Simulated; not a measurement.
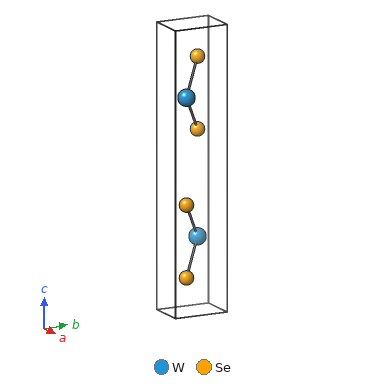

System: WSe₂, space group P6_3/mmc (No. 194) (cell built by us, not taken from a database). The picture shows the cell.

The given structure:
```yaml
crystal:
  lattice:
    - [3.29967, 0.00000, 0.00000]
    - [-1.64983, 2.85760, 0.00000]
    - [0.00000, 0.00000, 13.14870]
  atoms:
    - { symbol: W, position: [0.33333, 0.66667, 0.25000] }
    - { symbol: W, position: [0.66667, 0.33333, 0.75000] }
    - { symbol: Se, position: [0.66667, 0.33333, 0.37666] }
    - { symbol: Se, position: [0.66667, 0.33333, 0.12334] }
    - { symbol: Se, position: [0.33333, 0.66667, 0.87666] }
    - { symbol: Se, position: [0.33333, 0.66667, 0.62334] }
```

How it was computed, with an electronic-structure code: Born effective charges by linear response at the zone centre, in units of the proton charge, Cartesian axes of the given cell; DFT, r2SCAN, plane waves, PAW. Level: r2SCAN, no spin polarisation.

```json
{"setting": "periodic directions", "value": "3"}
{"setting": "potentials", "value": "PAW"}
{"setting": "wave cutoff", "value": "500 eV"}
{"setting": "k mesh", "value": "9×9×2"}
```

What does the calculation give for the mean Born effective charge of each atom? The cases: W 1; W 2; Se 1; Se 2; Se 3; Se 4.

W 1 and W 2 share the largest size, 0.92 e, and the charges add up to 0.00 e. W 1 and W 2 are equally anisotropic; for W 1: its diagonal components run from −1.07 to −0.60 e.

```
atom  mean Born effective charge (e)  Born charge xx (e)  Born charge zz (e)
 W 1                           -0.92              -1.075                -0.6
 W 2                           -0.92              -1.075                -0.6
Se 1                            0.46               0.538                 0.3
Se 2                            0.46               0.538                 0.3
Se 3                            0.46               0.538                 0.3
Se 4                            0.46               0.538                 0.3
```

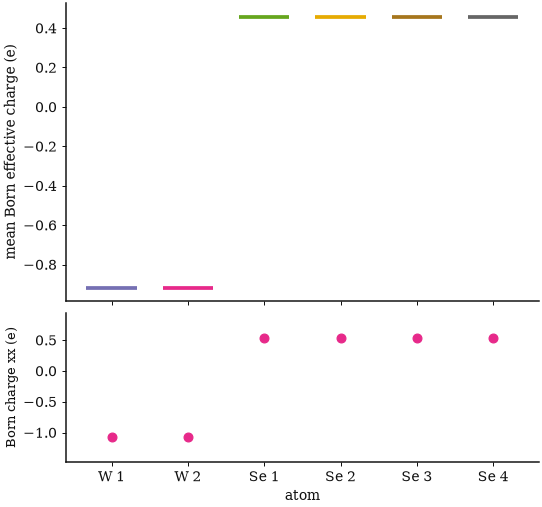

Note: empty bands loosely converged; reference bands not vouched for.

Run time: the run behind this (6 atoms in its input) took 70 s on one NVIDIA H100 GPU, with 2 threads of AMD EPYC 7R13 (Zen 3). The host was shared, so the time is rough. The program was a development build.
